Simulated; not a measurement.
# GeSb: a failed or faulty run and its cure

System: GeSb (slab, 4 atoms in the cell).
Method of the first run: DFT, PBE, dispersion d3bj, plane waves, PAW, PAW set soft_1.

Text and figures count atoms from 1; the logs count them from 0 in places.

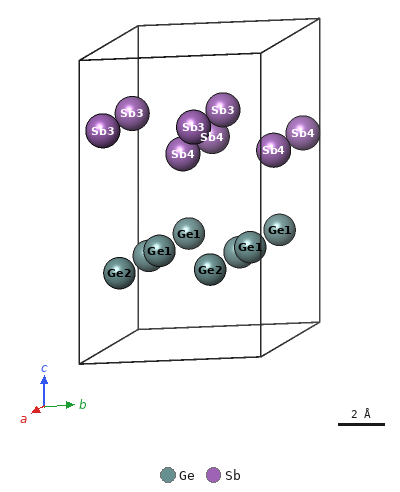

**Figure 1.** The structure (spheres-only view of the 2 × 2 repeat of the cell, with the vacuum cut short, seen slightly off an axis; atoms are numbered from 1 in the order of the input).

**The input, the first run**
```yaml
crystal:
  lattice:
    - [4.0457706693, 0.0, 0.0]
    - [-2.0228853346, 3.5037401775, 0.0]
    - [0.0, 0.0, 19.8341998421]
  atoms:
    - { symbol: Ge, position: [0.3333333333, 0.6666666667, 0.2613798927] }
    - { symbol: Ge, position: [0.6666666667, 0.3333333333, 0.226880844] }
    - { symbol: Sb, position: [0.8888888889, 1.2222222222, 0.5563219051] }
    - { symbol: Sb, position: [1.2222222222, 0.8888888889, 0.4731353471] }
basis:
  ecutwfc: 420
kpoints:
  mp_grid: { grid: [9, 9, 1] }
hamiltonian:
  xc: pbe
  pseudopotentials: { kind: paw, paw: { folder: soft_1 } }
  dispersion: d3bj
scf:
  occupations: { method: gaussian, width: 0.1 }
  mixing: { algorithm: broyden, beta: 1.5, ndim: 1, preconditioner: none }
  max_iter: 75
output:
  forces: true
  eigenvalues: true
efield:
  axis: 3
  dipole_correction: true
  ramp_width: 0.04
```

Launched with:
```bash
dft run input.yaml --threads 1 --pin off --max-ram 3072MiB --backend cpu --events-out ev --progress --plain --runs-dir out
```

Hardware: 1 thread of Arm Neoverse V1, 24 GiB of memory available, shared host.

**Output (the first run)**
```
Error: invalid value for `scf.mixing.beta`: must be finite and in (0, 1]; got 1.5
```

> What went wrong, and how is the input to be mended?

This input holds a deliberate fault: mixing far too strong (`scf.mixing`). Undamped mixing lets the charge slosh. The program refused the input: “invalid value for `scf.mixing.beta`: must be finite and in (0, 1]; got 1.5”

A run of the same system that converges differs from this input as follows (lines with − go, lines with + come):
```diff
-  mixing: { algorithm: broyden, beta: 1.5, ndim: 1, preconditioner: none }
-  max_iter: 75
```

**Output, shortened to warnings, some set-up lines, iterations and results (the second run)**
```
Basis set: ecut = 420 eV, 5539 PW (Γ), exchange–correlation on 60×60×270 points (8 copies of the dense FFT grid, shifted against one another)
Symmetry: 1 space group operations
k-points: 41 of 81 (time reversal used)
[...]
SCF iter   1: F=—  HF=-21559.127098 eV  |F-HF|=—  |Δ(HF+E_count)|=         —  Δρ=1.55e-2  dr2=8.14e-1  ethr=1.40e-3  p=0.000 e·Å  D=1.01e-6 V/Å  ΔV_dip=-0.00 eV  …
SCF iter   2: F=—  HF=-21558.996218 eV  |F-HF|=—  |Δ(HF+E_count)|=   1.31e-1  Δρ=3.41e-3  dr2=8.90e-2  ethr=1.40e-3  p=0.020 e·Å  D=1.29e-2 V/Å  ΔV_dip=-0.26 eV  …
SCF iter   3: F=—  HF=-21559.049641 eV  |F-HF|=—  |Δ(HF+E_count)|=   5.34e-2  Δρ=4.32e-3  dr2=6.00e-1  ethr=1.53e-4  p=-0.048 e·Å  D=-3.08e-2 V/Å  ΔV_dip=0.61 eV  …
SCF iter   4: F=—  HF=-21558.975536 eV  |F-HF|=—  |Δ(HF+E_count)|=   7.41e-2  Δρ=1.17e-3  dr2=1.54e-2  ethr=1.53e-4  p=0.012 e·Å  D=7.69e-3 V/Å  ΔV_dip=-0.15 eV  …
SCF iter   5: F=—  HF=-21558.973641 eV  |F-HF|=—  |Δ(HF+E_count)|=   1.89e-3  Δρ=2.57e-4  dr2=4.71e-4  ethr=2.65e-5  p=0.003 e·Å  D=2.02e-3 V/Å  ΔV_dip=-0.04 eV  …
SCF iter   6: F=—  HF=-21558.973594 eV  |F-HF|=—  |Δ(HF+E_count)|=   4.74e-5  Δρ=6.22e-5  dr2=8.25e-6  ethr=8.12e-7  p=0.002 e·Å  D=1.01e-3 V/Å  ΔV_dip=-0.02 eV  …
SCF iter   7: F=—  HF=-21558.973621 eV  |F-HF|=—  |Δ(HF+E_count)|=   2.72e-5  Δρ=1.53e-5  dr2=1.29e-6  ethr=1.42e-8  p=0.002 e·Å  D=1.21e-3 V/Å  ΔV_dip=-0.02 eV  …
SCF iter   8: F=-21558.973622 eV  HF=-21558.973622 eV  |F-HF|=1.54e-8  |Δ(HF+E_count)|=   5.02e-7  Δρ=3.53e-6  dr2=4.77e-8  ethr=1.72e-10  p=0.002 e·Å  D=1.27e-3 V/Å  …
SCF 1 converged in 8 iterations: F = -21558.973622 eV  dr2 = 4.77e-8
SCF converged after 8 iterations
Free energy (F): -21558.973622 eV
Harris-Foulkes:  -21558.973622 eV  (|F-HF|=1.54e-8)
Internal energy: -21558.970869 eV  (E = F + TS)
E sigma→0 (E₀):  -21558.972245 eV
Entropy (-TS):   -0.002752 eV (-0.688 meV/atom)
Fermi energy:    0.645301 eV
Dipole field:    D = 0.001407 V/Å  (p = 0.002186 e·Å, saw-weighted, corrected)
Work function:   Φ+ = 4.4816 eV   Φ− = 4.5095 eV
Levels:          The Fermi level and band energies are counted from a zero that moves with the ramp; work functions are not
--- Per-component energies (eV) ---
  E_band       = -1111.779706
  E_kinetic    = 507.345178
  E_local      = -28125.055125  (includes V_loc(G=0)·N_el)
  E_nonlocal   = 1211.417358
  E_hartree    = 13446.213168
  E_xc         = -338.703577
  E_vxc        = -308.189924  (∫ρ·V_xc dr)
  E_paw        = -13109.752154  (= ΣΔE_a)
  E_vpaw       = -1289.720263  (= ΣTr[D̂ρ^β])
  E_aug_tail   = 0.000301  (compensation charges beyond the density's cutoff)
  E_efield     = 0.000002  (sawtooth field / dipole correction)
  E_vefield    = 0.012153  (∫n·V_field dr)
  E_ewald      = 4850.509148
  E_disp       = -0.945168  (pairwise vdW)
  E_smearing   = -0.002752  (= −TS)
  E_closure    = 0.000000  (closes the sum)
  Σ components = -21558.973622   (vs F -21558.973622, Δ=0.00e0)
--- Forces (eV/Å), atoms counted from 1 ---
  atom   1  Ge     0.01102026    -0.00814495     0.09956584
  atom   2  Ge    -0.00727656     0.00856364     0.04040469
  atom   3  Sb    -0.00671651     0.00152481     0.06003717
  atom   4  Sb     0.00297346    -0.00194357    -0.20008151
  max |Σ_I F_I| component: 7.38e-5 eV/Å
```

**The two runs side by side**

```csv
quantity,the first run,the second run
outcome,refused,converged
free energy per atom (eV),–,−5389.7434
gap on the mesh (eV),–,0.04
work function (eV),–,4.48
largest force (eV/Å),–,0.200
SCF iterations,–,8
irreducible k-points,–,41
plane waves at Γ,–,5539
```
